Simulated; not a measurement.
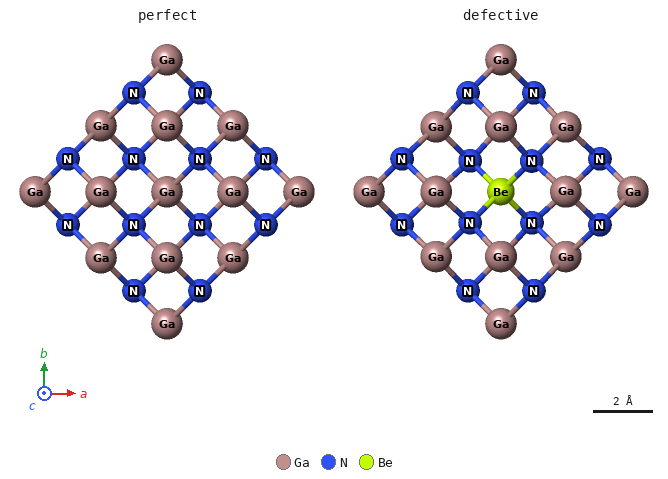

Left: perfect GaN. Right: the same region with one point defect, after relaxing the atoms in a supercell of 64 sites. A ball-and-stick model of the atoms within 4.6 Å of one point, in a slice 5.0 Å thick across the line of sight, seen along the c axis.

These are results of DFT, PBEsol, PAW, plane waves, not measurements. (plane-wave cutoff 420 eV; k-point mesh 1 × 1 × 1; mesh shifted by (0.25, 0.25, 0.25); collinear spin) Fermi-Dirac smearing of 0.01 eV. The axes drawn are those of the host's conventional cell.

Q: What kind of defect was made?

A: A gallium atom is replaced by beryllium.

The charge state of the cell is 0.

Q: What does the relaxation do around it?

A: In the host the Ga atom has 4 N at 1.95 Å; the Be atom ends with 4 N at 1.81 to 1.83 Å. Of the host's atoms, a nitrogen atom moves furthest from its site, by 0.13 Å. The cell's net moment is 0.98 μB.

Timing: the PBEsol relaxation behind this (64 atoms in its input) took 7 s (wall time) on one NVIDIA GB300 GPU, with 8 threads of Arm Neoverse V2. The machine was shared, and the program was a development build.
